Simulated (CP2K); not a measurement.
# GFN2-xTB run of C2H7AlO (SMILES C[CH2][AlH][OH])

What is the vertical ionisation energy of C2H7AlO at GFN2-xTB? 

The calculation is run with CP2K 2026.2.

## 1. The structure to begin with

C2H7AlO: 11 atoms, total charge 0, spin state singlet. SMILES: `C[CH2][AlH][OH]`. The coordinates come from a PBE0-D4/def2-TZVP relaxation. This is one conformer, not always the lowest.

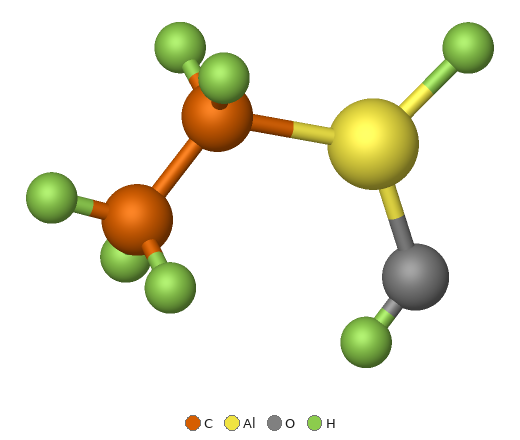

Viewed from a chosen angle; carbon orange, aluminium yellow, oxygen grey, hydrogen green.

## 2. The energy at GFN2-xTB

Input file molecule.pdb:

```
HETATM    1 C    MOL A   1      -1.112   0.829   0.106  1.00  0.00           C
HETATM    2 C    MOL A   1       0.176   0.388   0.802  1.00  0.00           C
HETATM    3 Al   MOL A   1       1.254  -0.948  -0.138  1.00  0.00          AL
HETATM    4 O    MOL A   1       0.763  -1.577  -1.639  1.00  0.00           O
HETATM    5 H    MOL A   1      -1.791  -0.012  -0.059  1.00  0.00           H
HETATM    6 H    MOL A   1      -1.663   1.575   0.688  1.00  0.00           H
HETATM    7 H    MOL A   1      -0.911   1.273  -0.873  1.00  0.00           H
HETATM    8 H    MOL A   1      -0.049  -0.010   1.801  1.00  0.00           H
HETATM    9 H    MOL A   1       0.819   1.257   0.998  1.00  0.00           H
HETATM   10 H    MOL A   1       2.622  -1.523   0.412  1.00  0.00           H
HETATM   11 H    MOL A   1      -0.044  -1.310  -2.078  1.00  0.00           H
END
```

Input file run.inp:

```
&GLOBAL
   PROJECT_NAME run
   RUN_TYPE ENERGY
   PRINT_LEVEL MEDIUM
&END GLOBAL

&FORCE_EVAL
   METHOD QS
   &DFT
      &QS
         METHOD XTB
         EPS_DEFAULT 1.0E-10
         &XTB
            GFN_TYPE TBLITE
            &TBLITE
               METHOD GFN2
            &END TBLITE
            CHECK_ATOMIC_CHARGES F
         &END XTB
      &END QS
      &POISSON
         PERIODIC NONE
         POISSON_SOLVER ANALYTIC
      &END POISSON
      &SCF
         SCF_GUESS ATOMIC
         EPS_SCF 1.0E-07
         MAX_SCF 150
         ADDED_MOS 8
         &DIAGONALIZATION
            ALGORITHM STANDARD
         &END DIAGONALIZATION
         &MIXING
            METHOD DIRECT_P_MIXING
            ALPHA 0.4
         &END MIXING
      &END SCF
      &PRINT
         &MOMENTS
            PERIODIC F
            REFERENCE COM
            MAX_MOMENT 1
         &END MOMENTS
         &MO ON
            ENERGIES T
            OCCUPATION_NUMBERS T
            NDIGITS 6
            &EACH
               QS_SCF 0
            &END EACH
            ADD_LAST NUMERIC
         &END MO
         &HIRSHFELD OFF
         &END HIRSHFELD
      &END PRINT
   &END DFT
   &SUBSYS
      &CELL
         ABC 14.4 13.2 13.9
         PERIODIC NONE
      &END CELL
      &TOPOLOGY
         COORD_FILE_NAME molecule.pdb
         COORD_FILE_FORMAT PDB
         CONN_FILE_FORMAT OFF
         &CENTER_COORDINATES
         &END CENTER_COORDINATES
      &END TOPOLOGY
   &END SUBSYS
&END FORCE_EVAL
```

Started as:

```console
$ OMP_NUM_THREADS=1 cp2k.psmp -i run.inp > run.out 2>&1
```

Log:

```text
CP2K| version string:                                       CP2K version 2026.2
[...]
 GLOBAL| Method name                                                        CP2K
[...]
 GLOBAL| Run type                                                         ENERGY
[...]
                             - Atoms:                                         11
[...]
                             - Spherical basis functions:                     28
[...]
 Number of electrons:                                                         24
[...]
  *** SCF run converged in    18 steps ***
[...]
  Fermi energy:                                                -0.24512488864501
[...]
 TB_DIPOLE| Moment [Debye]         -1.63934984       1.06413279      -0.07554296
 TB_DIPOLE| Derivative [a.u.]       0.00000000       0.00000000       0.00000000
[...]
 ENERGY| Total FORCE_EVAL ( QS ) energy [hartree]            -13.025092879076301
[...]
```

Run time: 0.77 s. Hardware: 1 thread of Intel Xeon 6975P-C (Granite Rapids), shared host; peak memory 0.2 GiB.

## 3. The doublet cation at the same level

molecule.pdb is that of step 2.

Input file gas.inp:

```
&GLOBAL
  PROJECT gas
  RUN_TYPE ENERGY
  PRINT_LEVEL MEDIUM
&END GLOBAL

&FORCE_EVAL
  METHOD QUICKSTEP
  &DFT
    CHARGE 1
    MULTIPLICITY 2
    UKS T
    &QS
      METHOD XTB
      EPS_DEFAULT 1.0E-10
      &XTB
        GFN_TYPE TBLITE
        &TBLITE
          METHOD GFN2
        &END TBLITE
        CHECK_ATOMIC_CHARGES F
      &END XTB
    &END QS
    &POISSON
      PERIODIC NONE
      POISSON_SOLVER ANALYTIC
    &END POISSON
    &SCF
      SCF_GUESS ATOMIC
      EPS_SCF 1.0E-07
      MAX_SCF 150
      ADDED_MOS 8
      &DIAGONALIZATION
        ALGORITHM STANDARD
      &END DIAGONALIZATION
      &MIXING
        METHOD DIRECT_P_MIXING
        ALPHA 0.4
      &END MIXING
      &SMEAR ON
        METHOD FERMI_DIRAC
        ELECTRONIC_TEMPERATURE [K] 300
        FIXED_MAGNETIC_MOMENT 1.0
      &END SMEAR
    &END SCF
    &PRINT
      &MOMENTS
        PERIODIC F
        REFERENCE COM
        MAX_MOMENT 1
      &END MOMENTS
      &MO ON
        ENERGIES T
        OCCUPATION_NUMBERS T
        NDIGITS 6
        &EACH
          QS_SCF 0
        &END EACH
        ADD_LAST NUMERIC
      &END MO
      &HIRSHFELD OFF
      &END HIRSHFELD
    &END PRINT
  &END DFT
  &SUBSYS
    ! vacuum box
    &CELL
      ABC [angstrom] 14.4 13.2 13.9
      PERIODIC NONE
    &END CELL
    &TOPOLOGY
      COORD_FILE_NAME molecule.pdb
      COORD_FILE_FORMAT PDB
      CONN_FILE_FORMAT OFF
      &CENTER_COORDINATES
      &END CENTER_COORDINATES
    &END TOPOLOGY
  &END SUBSYS
&END FORCE_EVAL
```

Started as:

```console
$ OMP_NUM_THREADS=1 cp2k.psmp gas.inp > gas.out
```

Log:

```text
CP2K| version string:                                       CP2K version 2026.2
[...]
 GLOBAL| Method name                                                        CP2K
[...]
 GLOBAL| Run type                                                         ENERGY
[...]
                             - Atoms:                                         11
[...]
                             - Spherical basis functions:                     28
[...]
 Number of electrons:                                                         12
[...]
  *** SCF run converged in    20 steps ***
[...]
  Fermi energy:                                                -0.53811974860631
[...]
 TB_DIPOLE| Moment [Debye]         -1.30385568       2.51426914       2.53610029
 TB_DIPOLE| Derivative [a.u.]       0.00000000       0.00000000       0.00000000
[...]
 ENERGY| Total FORCE_EVAL ( QS ) energy [hartree]            -12.540869304119443
[...]
```

Run time: 0.81 s. Hardware: 1 thread of Intel Xeon 6975P-C (Granite Rapids), shared host; peak memory 0.2 GiB.

## 4. Results

At GFN2-xTB:

| quantity | value |
| --- | --- |
| singlet C2H7AlO: total energy | -13.02509 Eh |
| singlet C2H7AlO: dipole moment (from atomic charges alone) | 1.96 D |
| singlet C2H7AlO: HOMO energy | -10.14 eV |
| singlet C2H7AlO: LUMO energy | -5.77 eV |
| singlet C2H7AlO: HOMO–LUMO gap | 4.36 eV |
| singlet C2H7AlO: dispersion energy | -12.31 kJ/mol |
| doublet cation: total energy | -12.54087 Eh |
| doublet cation: HOMO energy (highest over α and β) | -16.66 eV |
| doublet cation: LUMO energy (lowest over α and β) | -16.19 eV |
| doublet cation: dispersion energy | -9.54 kJ/mol |
| vertical ionisation energy (to the doublet cation) | 13.176 eV |

**Reading.** The vertical ionisation energy comes to 13.18 eV (1271 kJ/mol). xTB total energies overstate such differences by several eV unless an empirical shift is taken off; none is applied here. The dipole (singlet C2H7AlO) comes from point charges on the atoms alone, without atomic dipoles, so it is partial.
